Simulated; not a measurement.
# Ga₂S₃ and In₂S₃: how the bands change down the column

Ga₂S₃ and In₂S₃ in single layers of one structure, both from a PBE calculation by the program. They differ in one element alone, Ga and In, which stand in one column of the periodic table. Each panel has its zero at its own valence-band top.

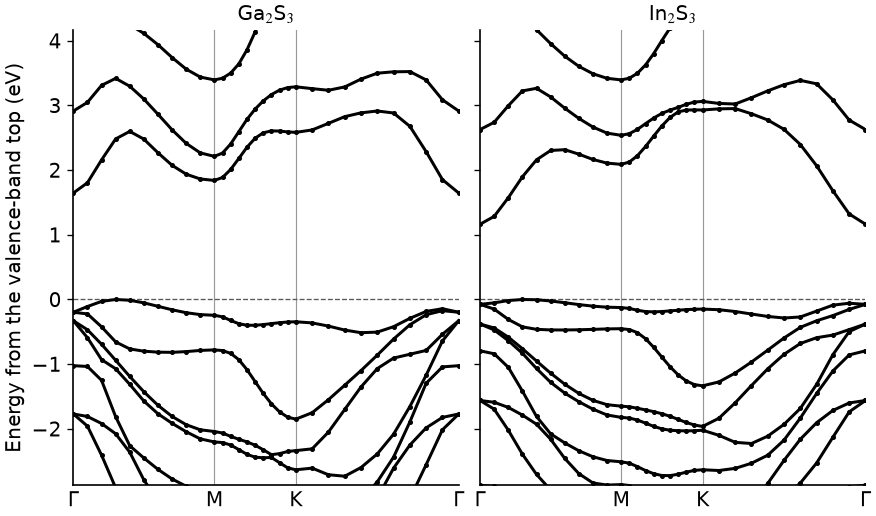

```
compound  a (Å)  gap on the path (eV)      kind                                     valence top  conduction bottom
   Ga₂S₃   3.65                  1.65  indirect  between Γ and M (about 30 % of the way from Γ)                  Γ
   In₂S₃   3.93                  1.16  indirect  between Γ and M (about 30 % of the way from Γ)                  Γ
```

From Ga₂S₃ to In₂S₃ the gap falls, from 1.65 to 1.16 eV. Both gaps are indirect on this path. Spin–orbit coupling is left out, which matters most for the heaviest of them.

What the underlying runs cost (SCF and bands, PBE, 5 atoms, k-mesh 6×6×1, cutoff 420 eV), all on 4 threads of Arm Neoverse V2, shared host:

| formula | wall time |
| --- | --- |
| Ga2S3 | 7 s |
| In2S3 | 7 s |
